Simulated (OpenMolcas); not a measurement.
# triplet CHN, step by step

Wanted: a single-point energy (UHF/STO-3G), then the energy (CASSCF(4,4)/STO-3G), then the energy (CASPT2(4,4)/STO-3G), then a single-point energy (SC-NEVPT2(4,4)/STO-3G), then a single-point energy (MRCI(4,4)/STO-3G) of triplet CHN. 

Program for the calculation: OpenMolcas 26.06.

## (1) Starting point

CHN: 3 atoms, total charge 0, spin state triplet. As SMILES of the parent species, `[C-]#[NH+]`. The shape is that of a PBE0-D4/def2-TZVP optimisation. That shape belongs to the parent species and isn't relaxed for this state.

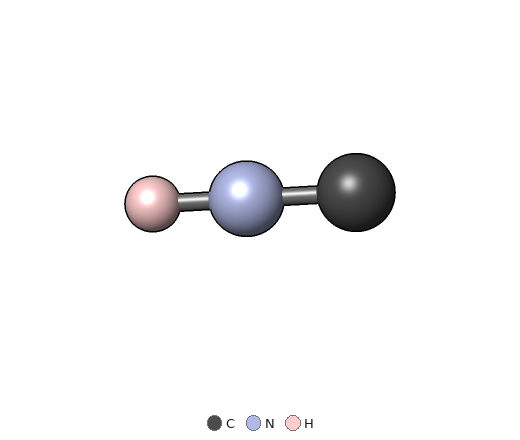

Viewed from a chosen angle; carbon dark grey, nitrogen light blue, hydrogen pink.

## (2) The energy at UHF/STO-3G (run 1)

File step1.inp:

```
* CHN Hartree-Fock

&gateway
  baslib=$CurrDir
  coord
  3
  bohr
  C     -1.17818755     1.66961083    -0.45644445
  N      0.05935630    -0.08328023     0.02305466
  H      1.11883125    -1.58633060     0.43338979
  basis=STO-3G
  group=NoSym

&seward

&scf
  uhf
  spin=3
  scramble=0.25
  prorbitals=1 1
```

The basis set STO-3G is read from a file made from the Basis Set Exchange's data (not shown).

Launch:

```console
export MOLCAS_MEM=1860
pymolcas step1.inp > step1.log
```

Log:

```text
--- Start Module: gateway ---
[...]
--- Stop Module: gateway /rc=_RC_ALL_IS_WELL_ ---
--- Start Module: seward ---
[...]
      Basis functions           11
--- Stop Module: seward /rc=_RC_ALL_IS_WELL_ ---
--- Start Module: scf ---
[...]
       Convergence after  25 Iterations
[...]
::    Total SCF energy                                -91.4398067569
[...]
      Total spin, S                                     1.0637299182
[...]
      Total electronic charge=   14.000000
      Total            charge=   -0.000000
[...]
      Dipole Moment (debye):
      Origin of the operator (angstrom)=   -0.2386    0.3383   -0.0924
                   X=  3.0448E-01               Y= -4.3298E-01               Z=  1.1732E-01           Total=  5.4217E-01
      Quadrupole Moment (debye*angstrom):
[...]
--- Stop Module: scf /rc=_RC_ALL_IS_WELL_ ---
[...]
```

Wall time 1.9 s (1 thread of Arm Neoverse V1, shared host); peak memory 0.37 GiB.

## (3) The energy at CASSCF(4,4)/STO-3G (run 2)

File step2.input:

```
* CHN CASSCF
>>> EXPORT MOLCAS_PRINT=2

&GATEWAY
  BasLib=$CurrDir
  Coord
  3
  bohr
  C     -1.17818755     1.66961083    -0.45644445
  N      0.05935630    -0.08328023     0.02305466
  H      1.11883125    -1.58633060     0.43338979
  Basis=STO-3G
  Group=NoSym

&SEWARD

&RASSCF
  FileOrb=$CurrDir/step1.UnaOrb
  Spin=3
  Nactel=4 0 0
  Inactive=5
  Ras2=4
  OrbListing=Nothing
  OrbAppear=Compact
```

The basis set STO-3G is read from a file made from the Basis Set Exchange's data (not shown).

Launch:

```console
export MOLCAS_MEM=1860
pymolcas step2.input > step2.log
```

Log:

```text
--- Start Module: gateway ---
[...]
--- Stop Module: gateway /rc=_RC_ALL_IS_WELL_ ---
--- Start Module: seward ---
[...]
      Basis functions           11
--- Stop Module: seward /rc=_RC_ALL_IS_WELL_ ---
--- Start Module: rasscf ---
[...]
      Number of active orbitals                  4
[...]
      Spin quantum number                      1.0
[...]
      Active orbitals                            4
[...]
      Number of CSFs                            15
[...]
      Number of root(s) required                 1
[...]
      Convergence after  8 iterations
[...]
      printout of CI-coefficients larger than  0.05 for root  1
      energy=     -91.470100
      conf/sym  1111     Coeff  Weight
             1  2uu0  -0.96738 0.93582
             6  uduu   0.10909 0.01190
             9  uudu  -0.06261 0.00392
            10  uuud  -0.08894 0.00791
            15  0uu2   0.19622 0.03850
      Natural orbitals and occupation numbers for root  1
      sym 1:   1.897319   1.000000   1.000000   0.102681
      ************************************************************************************************************************
      *                                                    Final results                                                     *
[...]
::    RASSCF root number  1 Total energy:    -91.47010017
[...]
      Total electronic charge=   14.000000
      Total            charge=   -0.000000
[...]
      Dipole Moment (debye):
      Origin of the operator (angstrom)=   -0.2386    0.3383   -0.0924
                   X=  3.7096E-01               Y= -5.2700E-01               Z=  1.4307E-01           Total=  6.6016E-01
      Quadrupole Moment (debye*angstrom):
[...]
--- Stop Module: rasscf /rc=_RC_ALL_IS_WELL_ ---
[...]
```

It took 1.7 s on 1 thread of Arm Neoverse V1, shared host; peak memory 0.37 GiB.

## (4) A single-point energy at CASPT2(4,4)/STO-3G (run 3)

File step3.inp:

```
* CHN CASPT2
&GATEWAY
BasLib=$CurrDir
Coord
3
bohr
C     -1.17818755     1.66961083    -0.45644445
N      0.05935630    -0.08328023     0.02305466
H      1.11883125    -1.58633060     0.43338979
Basis=STO-3G
Group=NoSym
&SEWARD
&RASSCF
FileOrb=$CurrDir/step2.RasOrb
Spin=3
Nactel=4 0 0
Inactive=5
Ras2=4
OrbListing=Nothing
OrbAppear=Compact
&CASPT2
Imaginary=0.1
Frozen=2
```

The basis set STO-3G is read from a file made from the Basis Set Exchange's data (not shown).

Launch:

```console
export MOLCAS_MEM=1860
pymolcas step3.inp > step3.log
```

Log:

```text
--- Start Module: gateway ---
[...]
--- Stop Module: gateway /rc=_RC_ALL_IS_WELL_ ---
[...]
      Basis functions           11
[...]
--- Start Module: rasscf ---
[...]
      Number of active orbitals                  4
[...]
      Spin quantum number                      1.0
[...]
      Active orbitals                            4
[...]
      Number of CSFs                            15
[...]
      Number of root(s) required                 1
[...]
      Convergence after  4 iterations
[...]
      printout of CI-coefficients larger than  0.05 for root  1
      energy=     -91.470100
      conf/sym  1111     Coeff  Weight
             1  2uu0  -0.96738 0.93582
             6  uduu   0.10905 0.01189
             9  uudu  -0.06269 0.00393
            10  uuud  -0.08894 0.00791
            15  0uu2   0.19622 0.03850
      Natural orbitals and occupation numbers for root  1
      sym 1:   1.897318   1.000000   1.000000   0.102682
      ************************************************************************************************************************
      *                                                    Final results                                                     *
[...]
::    RASSCF root number  1 Total energy:    -91.47010017
[...]
      Total electronic charge=   14.000000
      Total            charge=   -0.000000
[...]
      Dipole Moment (debye):
      Origin of the operator (angstrom)=   -0.2386    0.3383   -0.0924
                   X=  3.7095E-01               Y= -5.2697E-01               Z=  1.4306E-01           Total=  6.6013E-01
      Quadrupole Moment (debye*angstrom):
[...]
--- Stop Module: rasscf /rc=_RC_ALL_IS_WELL_ ---
[...]
      E2 (Variational):          -0.0562830637
      Total energy:             -91.5263832359
[...]
      Reference weight:           0.97586
[...]
::    CASPT2 Root  1     Total energy:    -91.52638324
[...]
```

Run time: 1.7 s. Hardware: 1 thread of Arm Neoverse V1, shared host; peak memory 0.37 GiB.

## (5) The energy at SC-NEVPT2(4,4)/STO-3G (run 4)

File step4.input:

```
&GATEWAY
BASLIB = $CurrDir
COORD
3
bohr
C     -1.17818755     1.66961083    -0.45644445
N      0.05935630    -0.08328023     0.02305466
H      1.11883125    -1.58633060     0.43338979
BASIS = STO-3G
GROUP = NoSym
&SEWARD
&RASSCF
FILEORB = $CurrDir/step2.RasOrb
SPIN = 3
NACTEL = 4 0 0
INACTIVE = 5
RAS2 = 4
ORBLISTING = Nothing
ORBAPPEAR = Compact
&CASPT2
SC-NEVPT2
FROZEN = 2
```

The basis set STO-3G is read from a file made from the Basis Set Exchange's data (not shown).

Launch:

```console
export MOLCAS_MEM=1860
pymolcas step4.input > step4.log
```

Log:

```text
--- Start Module: gateway ---
[...]
--- Stop Module: gateway /rc=_RC_ALL_IS_WELL_ ---
[...]
      Basis functions           11
[...]
--- Start Module: rasscf ---
[...]
      Number of active orbitals                  4
[...]
      Spin quantum number                      1.0
[...]
      Active orbitals                            4
[...]
      Number of CSFs                            15
[...]
      Number of root(s) required                 1
[...]
      Convergence after  4 iterations
[...]
      printout of CI-coefficients larger than  0.05 for root  1
      energy=     -91.470100
      conf/sym  1111     Coeff  Weight
             1  2uu0  -0.96738 0.93582
             6  uduu   0.10905 0.01189
             9  uudu  -0.06269 0.00393
            10  uuud  -0.08894 0.00791
            15  0uu2   0.19622 0.03850
      Natural orbitals and occupation numbers for root  1
      sym 1:   1.897318   1.000000   1.000000   0.102682
      ************************************************************************************************************************
      *                                                    Final results                                                     *
[...]
::    RASSCF root number  1 Total energy:    -91.47010017
[...]
      Total electronic charge=   14.000000
      Total            charge=   -0.000000
[...]
      Dipole Moment (debye):
      Origin of the operator (angstrom)=   -0.2386    0.3383   -0.0924
                   X=  3.7095E-01               Y= -5.2697E-01               Z=  1.4306E-01           Total=  6.6013E-01
      Quadrupole Moment (debye*angstrom):
[...]
      E2 (Variational):          -0.0558611273
[...]
      E2 (Variational):          -0.0555670156
      Total energy:             -91.5256671879
[...]
      Reference weight:           0.97676
[...]
::    SC-NEVPT2 Root  1     Total energy:    -91.52566719
[...]
```

Run time: 1.7 s. Hardware: 1 thread of Arm Neoverse V1, shared host; peak memory 0.37 GiB.

## (6) The energy at MRCI(4,4)/STO-3G (run 5)

File step5.inp:

```
>>> EXPORT MOLCAS_PRINT=2

&GATEWAY
 BasLib=$CurrDir
 Coord
 3
 bohr
 C     -1.17818755     1.66961083    -0.45644445
 N      0.05935630    -0.08328023     0.02305466
 H      1.11883125    -1.58633060     0.43338979
 Basis=STO-3G
 Group=NoSym

&SEWARD

&RASSCF
 FileOrb=$CurrDir/step2.RasOrb
 Spin=3
 Nactel=4 0 0
 Inactive=5
 Ras2=4
 OrbListing=Nothing
 OrbAppear=Compact

&MOTRA
 LumOrb
 Frozen=2

&GUGA
 Electrons=10
 Spin=3
 Inactive=3
 Active=4
 CIAll=1

&MRCI
 SDCI
```

The basis set STO-3G is read from a file made from the Basis Set Exchange's data (not shown).

Launch:

```console
export MOLCAS_MEM=1860
pymolcas step5.inp > step5.log
```

Log:

```text
[...]
      Basis functions           11
[...]
      Number of active orbitals                  4
[...]
      Spin quantum number                      1.0
[...]
      Active orbitals                            4
[...]
      Number of CSFs                            15
[...]
      Number of root(s) required                 1
[...]
      Convergence after  4 iterations
[...]
      printout of CI-coefficients larger than  0.05 for root  1
      energy=     -91.470100
      conf/sym  1111     Coeff  Weight
             1  2uu0  -0.96738 0.93582
             6  uduu   0.10905 0.01189
             9  uudu  -0.06269 0.00393
            10  uuud  -0.08894 0.00791
            15  0uu2   0.19622 0.03850
      Natural orbitals and occupation numbers for root  1
      sym 1:   1.897318   1.000000   1.000000   0.102682
      ************************************************************************************************************************
      *                                                    Final results                                                     *
[...]
::    RASSCF root number  1 Total energy:    -91.47010017
[...]
      Dipole Moment (debye):
      Origin of the operator (angstrom)=   -0.2386    0.3383   -0.0924
                   X=  3.7095E-01               Y= -5.2697E-01               Z=  1.4306E-01           Total=  6.6013E-01
      Quadrupole Moment (debye*angstrom):
[...]
       (But an ACPF correction will be computed)
       USE THE DEFAULT ACPF G-VALUE GFAC=  0.20000000000000001
[...]
                      CI ENERGY:   -91.54106575
[...]
                ACPF CORRECTION:    -0.00259995
[...]
      Total electronic charge=   14.000000
      Total            charge=    0.000000
[...]
     ACPF CORRECTION:     -0.00259995
[...]
  CI State   1     Total energy:    -91.54106575     QDav:     -0.00327998     QACPF:     -0.00259995
[...]
```

It took 2 s on 1 thread of Arm Neoverse V1, shared host; peak memory 0.37 GiB.

## (7) What came out

| quantity | value |
| --- | --- |
| run 1, UHF/STO-3G: total energy | -91.43981 Eh |
| run 1, UHF/STO-3G: dipole moment | 0.54 D |
| run 1, UHF/STO-3G: HOMO energy (highest over α and β) | -3.87 eV |
| run 1, UHF/STO-3G: LUMO energy (lowest over α and β) | 5.50 eV |
| run 1, UHF/STO-3G: ⟨S²⟩ | 2.195 |
| run 2, CASSCF(4,4)/STO-3G: total energy | -91.47010 Eh |
| run 2, CASSCF(4,4)/STO-3G: dipole moment (CASSCF density) | 0.66 D |
| run 3, CASPT2(4,4)/STO-3G: total energy | -91.52638 Eh |
| run 3, CASPT2(4,4)/STO-3G: dipole moment (CASSCF density) | 0.66 D |
| run 4, SC-NEVPT2(4,4)/STO-3G: total energy | -91.52567 Eh |
| run 4, SC-NEVPT2(4,4)/STO-3G: dipole moment (CASSCF density) | 0.66 D |
| run 5, MRCI(4,4)/STO-3G: total energy | -91.54107 Eh |
| run 5, MRCI(4,4)/STO-3G: dipole moment (CASSCF density) | 0.66 D |

⟨S²⟩ (run 1, UHF/STO-3G) is 2.20 where a pure triplet has 2.00: the reference is spin-contaminated. Mulliken charges (run 2, CASSCF(4,4)/STO-3G) run from -0.38 on N2 to +0.25 on H3; they depend strongly on the basis. Mulliken charges (run 5, MRCI(4,4)/STO-3G) of the CASSCF density run from -0.38 on N2 to +0.25 on H3.
